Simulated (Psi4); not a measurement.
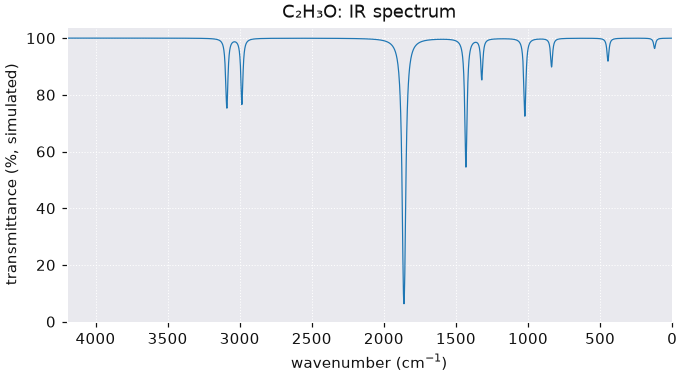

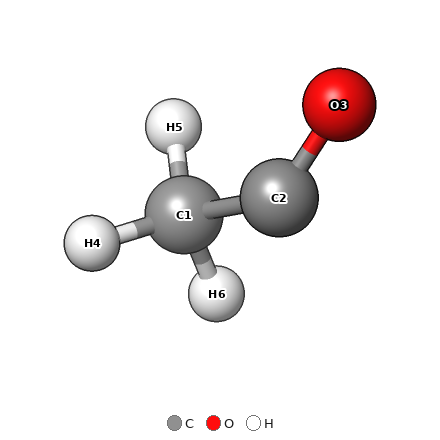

Infrared spectrum of C₂H₃O, SMILES C[C]=O, doublet. Unscaled harmonic wavenumbers and double-harmonic intensities, TPSS/cc-pVDZ with Psi4 1.11, at a geometry relaxed at this level, isolated molecule. Lorentzian lines of 16 cm⁻¹ full width. Close modes add up in the curve.

> Which lines are the most intense?

1860.6 cm⁻¹ (129.2 km/mol), 1431.4 cm⁻¹ (19.5 km/mol) and 1021.8 cm⁻¹ (15.0 km/mol).

> Which is the highest mode?

3094.0 cm⁻¹ (2.7 km/mol).

> List the modes.

| cm⁻¹ | km/mol |
| --- | --- |
| 122.0 | 1.7 |
| 445.6 | 4.0 |
| 836.6 | 5.0 |
| 924.2 | 0.0 |
| 1021.8 | 15.0 |
| 1320.7 | 7.4 |
| 1428.6 | 9.5 |
| 1431.4 | 19.5 |
| 1860.6 | 129.2 |
| 2984.6 | 12.5 |
| 3088.3 | 11.4 |
| 3094.0 | 2.7 |

Caveats: double-zeta basis.

The Psi4 run behind this (6 atoms in its input) took 5.5 min of wall time on one thread of Intel Xeon 6975P-C (Granite Rapids). Command: `psi4 -n 1 calc.dat calc.out`. The host was shared with other jobs.
